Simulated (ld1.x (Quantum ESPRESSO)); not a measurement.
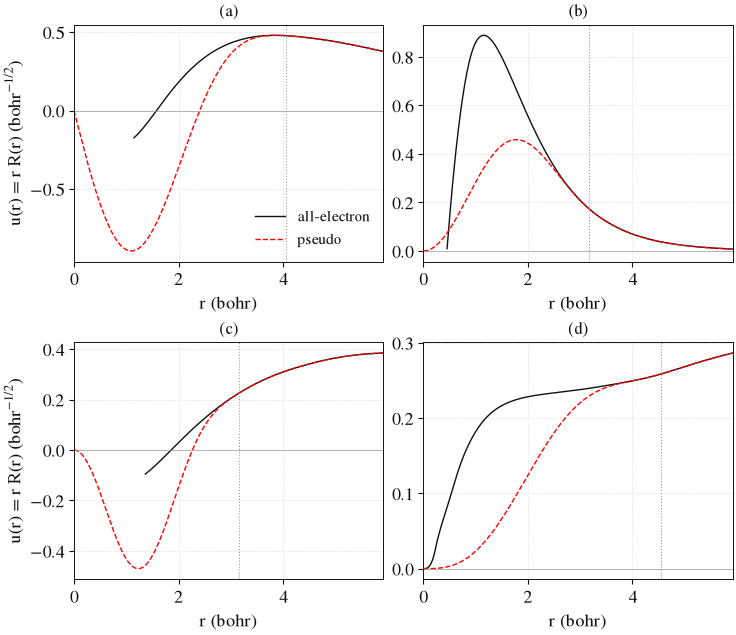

Pseudo-waves (dashed) against the all-electron radial functions (solid). Dotted lines mark the matching radii. The all-electron curves start outside the innermost oscillations, which aren't drawn.

ld1.x (Quantum ESPRESSO) 7.5, PBEsol, scalar-relativistic. The levels are (a) -3.01 eV, (b) -20.36 eV, (c) -1.47 eV, (d) -0.63 eV.

**Identify the atom and the shell in each panel.**

Potassium (K), core [Ne] 3s2, valence 3p6 3d1 4s0 4p0 (neutral): (a) 4s, (b) 3p, (c) 4p, (d) 3d.

**Are the pseudo-waves norm-conserving?**

No. It is a PAW set: the norm inside the radius is free, and the augmentation charge carries the difference.

The potential isn't sound: its ghost test gives ghost state below the valence levels: s at -25.6 eV (p not tested); its overlap operator has a negative eigenvalue, -7.5.

Run time: the run behind this needed 2.2 s of wall time on one thread (processor not recorded).
